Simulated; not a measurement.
BH3OSi2 (SMILES B1O[Si][SiH2]1)

The calculation's input:

```
crystal:
  periodic: [false, false, false]
  atoms:
    - {symbol: B, position_ang: [-2.023207, 1.716080, 0.666360]}
    - {symbol: O, position_ang: [-3.374277, 1.696331, 0.921690]}
    - {symbol: Si, position_ang: [-1.472070, -0.105447, 1.341450]}
    - {symbol: Si, position_ang: [-3.527737, 0.697724, 2.335233]}
    - {symbol: H, position_ang: [-1.489240, 2.728325, 0.273612]}
    - {symbol: H, position_ang: [-0.171933, -0.541592, 1.931607]}
    - {symbol: H, position_ang: [-1.975276, -1.094538, 0.332390]}
basis:
  gaussian:
    orbitals: def2-TZVPD
hamiltonian:
  xc: {name: PBE0}
output: {forces: true, orbitals: {seedname: orbitals}}
```

Launched as:

```sh
dft run input.yaml --threads 2 --pin off --max-ram 4350MiB --events-out events.jsonl --progress --plain --runs-dir runs
```

Geometry: PBE0-D3(BJ)/def2-SVP.

These are results of isolated molecule in a Gaussian basis; Kohn-Sham density functional theory, functional PBE0, not measurements.

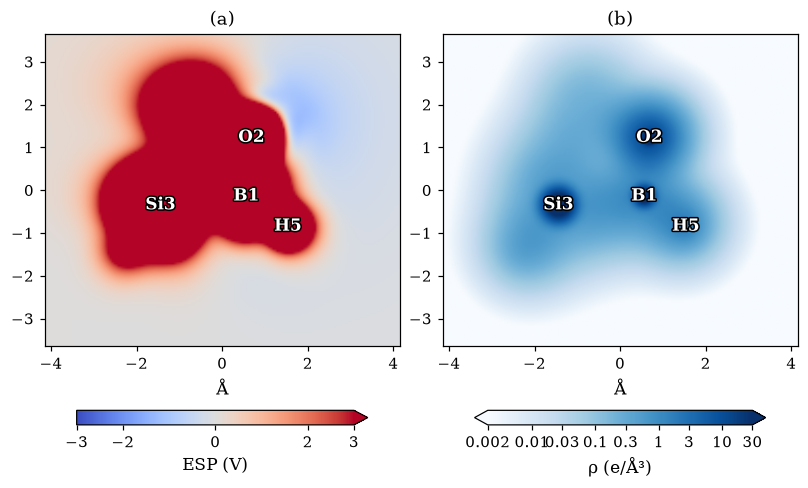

Figure 1. (a) molecular electrostatic potential; (b) total electron density on the plane of atoms O2, B1 and Si3.

> What do the fields say about this system?

- Atoms in the plane: B, O, Si and H.
- B–O (1.38 Å): ρ is about 2.1 e/Å³ halfway.
- Si–B (2.02 Å): ρ is about 0.75 e/Å³ halfway.
- B–H (1.21 Å): ρ is about 1.2 e/Å³ halfway.
- In this plane, outside the dense part of the molecule, the potential is most negative (−1.2 V) near O2.

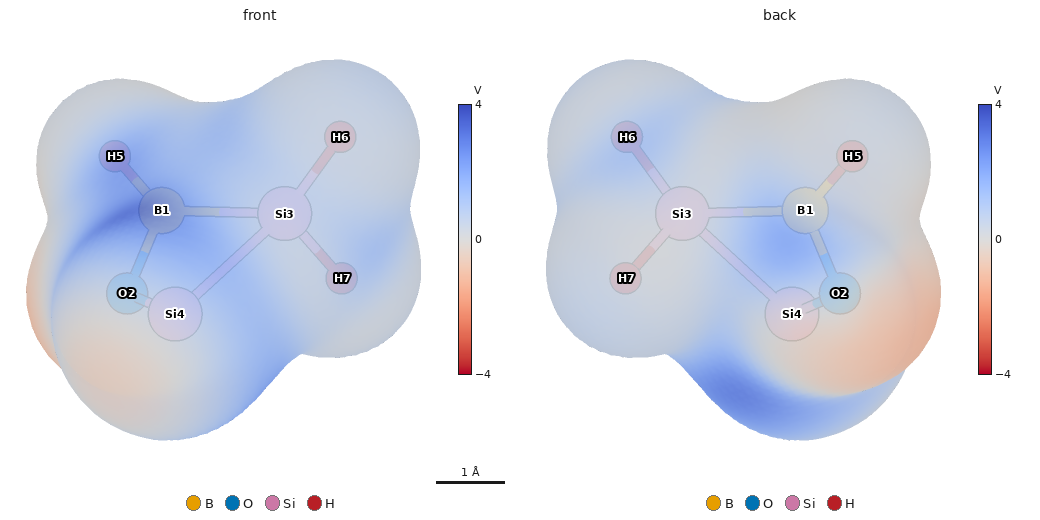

Figure 2. The molecular electrostatic potential painted on the density surface at 0.004 e/bohr³, seen from the front and from behind; red is negative and blue positive.

> Which sites attract a positive test charge, and which a negative one?

A positive charge is drawn to the negative regions and a negative charge to the positive ones. The most negative region (about −1.1 V) lies over O2, the most positive (about +3.0 V) over Si4. O2 is a likely acceptor of a hydrogen bond.

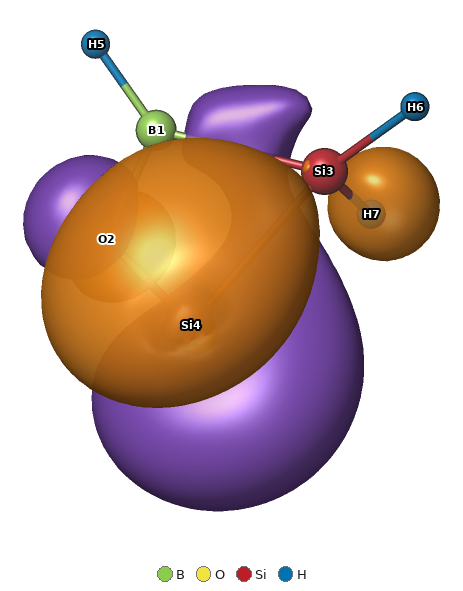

Figure 3. The LUMO at ±0.08 Å⁻³ᐟ² (orange and purple are the two phases), seen at a tilt.

> Describe this orbital and give its energy.

It lies mainly on Si4 (about 75 %) and O2 (about 10 %). Its energy is −2.77 eV.

Timing: the run behind this (7 atoms in its input) took 4.8 s of wall time on 2 threads of Arm Neoverse V1. The host was shared, and the program was a development build.
